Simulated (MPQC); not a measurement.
**CH2AlN (SMILES N#[C][AlH2]): a first try and a second**

Aim: the energy of CH2AlN at UHF/STO-3G.

The results are computed with MPQC 2.3.1.

5 further runs of the same task are left out: 2 that didn't finish, 3 set aside as unsound or not needed.

### 1 The system as given

CH2AlN has 5 atoms, charge 0, and is taken as a singlet. SMILES: `N#[C][AlH2]`. Geometry: relaxed at PBE0-D4/def2-TZVP.

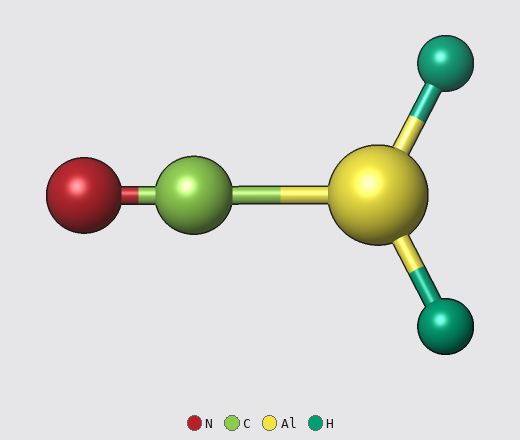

The structure, seen from a chosen angle (nitrogen red, carbon green, aluminium yellow, hydrogen teal).

### 2 First attempt

The input, run.in:

```
% CH2AlN UHF
molecule: (bohr)
  N      2.61216842    -2.54357136     2.63465616
  C      1.34964240    -1.31902883     1.34510706
  Al    -0.76949648     0.73699319    -0.82127497
  H     -3.07968667    -0.61019257    -2.11687120
  H      2.61216842    -2.54357136     2.82362878
method: UHF
checkpoint: no
optimize: no
symmetry: auto
basis: STO-3G
memory: 1000000000
multiplicity: 1
```

The run is started by

```console
$ mpqc -o run.out run.in
```

The log of the run:

```text
MPQC: Massively Parallel Quantum Chemistry
                                   Version 2.3.1

  Using IntegralV3 by default for molecular integrals evaluation

  Molecule: setting point group to c1

  USCF::init: total charge = 0

  alpha = [ 14 ]
  beta  = [ 14 ]

  Molecular formula CH2AlN

  MPQC options:
    matrixkit     = <ReplSCMatrixKit>
    restart       = no
    checkpoint    = no
    savestate     = no
    do_energy     = yes
    do_gradient   = no
    optimize      = no
    write_pdb     = no
    print_mole    = yes
    print_timings = yes

  SCF::compute: energy accuracy = 1.0000000e-06

  nuclear repulsion energy =  104.4428590278

  Starting from core Hamiltonian guess

  Using symmetric orthogonalization.
  n(basis):            21
  Maximum orthogonalization residual = 2.6542
  Minimum orthogonalization residual = 0.00755386
  Beginning iterations.  Basis is STO-3G.
  iter     1 energy = -306.7845049824 delta = 4.35164e-01
  iter     2 energy = -307.5834404339 delta = 9.65400e-02
  iter     3 energy = -307.6236949210 delta = 2.28851e-02
  iter     4 energy = -307.6325277462 delta = 9.31082e-03
  iter     5 energy = -307.6351899155 delta = 5.91770e-03
  iter     6 energy = -307.6358236507 delta = 3.02572e-03
  iter     7 energy = -307.6359753579 delta = 1.64052e-03
  iter     8 energy = -307.6360272169 delta = 1.02823e-03
  iter     9 energy = -307.6360585570 delta = 7.45794e-04
  iter    10 energy = -307.6360724258 delta = 3.31777e-04
  [... 31 further iterations ...]
  iter    42 energy = -307.6359752465 delta = 7.52336e-05
  iter    43 energy = -307.6359753013 delta = 3.38868e-05
  iter    44 energy = -307.6359751207 delta = 6.26420e-05
  iter    45 energy = -307.6359748972 delta = 9.09240e-05
  iter    46 energy = -307.6359747463 delta = 9.95157e-05
  iter    47 energy = -307.6359746975 delta = 6.98986e-05
  iter    48 energy = -307.6359746864 delta = 3.88688e-05
  iter    49 energy = -307.6359746821 delta = 2.45116e-05
  iter    50 energy = -307.6359746806 delta = 1.09722e-05
  iter    51 energy = -307.6359746463 delta = 2.87419e-06

  <S^2>exact = 0.000000
  <S^2>      = -0.000000

  total scf energy = -307.6359746463
Value of the MolecularEnergy: -307.6359746463

  Function Parameters:
    value_accuracy    = 7.144542e-07 (1.000000e-06) (computed)
    gradient_accuracy = 0.000000e+00 (1.000000e-06)
    hessian_accuracy  = 0.000000e+00 (1.000000e-04)

  Molecule:
    Molecular formula: CH2AlN
    molecule<Molecule>: (
      symmetry = c1
      unit = "bohr"
      {  n atoms                        geometry                     }={
         1     N [    2.0387035715    -1.9119490619     2.0603390516]
         2     C [    0.7761775515    -0.6874065319     0.7707899516]
         3    Al [   -1.3429613285     1.3686154881    -1.3955920784]
         4     H [   -3.6531515185     0.0214297281    -2.6911883084]
         5     H [    2.0387035715    -1.9119490619     2.2493116716]
      }
    )
    Atomic Masses:
       14.00307   12.00000   26.98154    1.00783    1.00783

  Electronic basis:
    GaussianBasisSet:
      nbasis = 21
      nshell = 9
      nprim  = 27
      name = "STO-3G"
  Natural Population Analysis:
     n   atom    charge     ne(S)     ne(P)
      1    N   -0.895535  2.958666  4.936869
      2    C    0.088849  3.242824  2.668327
      3   Al    0.936162  4.831702  7.232136
      4    H   -0.239525  1.239525
      5    H    0.110049  0.889951

  SCF Parameters:
    maxiter = 100
    density_reset_frequency = 10
    level_shift = 0.250000

  UnrestrictedSCF Parameters:
    charge = 0
    nalpha = 14
    nbeta = 14
    alpha = [ 14 ]
    beta  = [ 14 ]

                        CPU Wall
mpqc:                  0.08 0.08
  NAO:                 0.00 0.00
  calc:                0.07 0.07
    vector:            0.07 0.07
      density:         0.00 0.00
      evals:           0.01 0.01
      extrap:          0.01 0.01
      fock:            0.05 0.05
  input:               0.01 0.01
```

It took 0.14 s on 1 thread of Arm Neoverse V1, shared host.

### 3 Reading the log

The program ended normally, but the settings are unsound, so its numbers aren't properties of the molecule.

Cause: two atoms lie on top of or far too near each other. As the program read them, the closest atoms are 0.10 Å apart, against 1.15 Å in the sound input.

### 4 Try two

The input, input.in:

```
% job: CH2AlN
molecule: (bohr)
  N  2.61216842 -2.54357136 2.63465616
  C  1.34964240 -1.31902883 1.34510706
  Al -0.76949648 0.73699319 -0.82127497
  H  -3.07968667 -0.61019257 -2.11687120
  H  -0.01833034 3.59652676 -1.11985170
memory: 1000000000
method: UHF
checkpoint: no
optimize: no
basis: STO-3G
symmetry: auto
```

The run is started by

```console
$ mpqc input.in > input.out
```

The log of the run, cut to the lines that bear on the results:

```text
MPQC: Massively Parallel Quantum Chemistry
[...]
  USCF::init: total charge = 0
[...]
  iter     1 energy = -330.8304749673 delta = 4.31740e-01
[...]
  <S^2>      = -0.000000
  total scf energy = -331.3157536769
Value of the MolecularEnergy: -331.3157536769
[...]
      symmetry = c1
[...]
      nbasis = 21
[...]
    nalpha = 14
    nbeta = 14
[...]
```

Wall time 0.1 s (1 thread of Arm Neoverse V1, shared host).

### 5 Summary of results

Level: UHF/STO-3G.

| quantity | value |
| --- | --- |
| total energy | -331.31575 Eh |

In words: The first attempt's energy was +644.360 eV off this one.
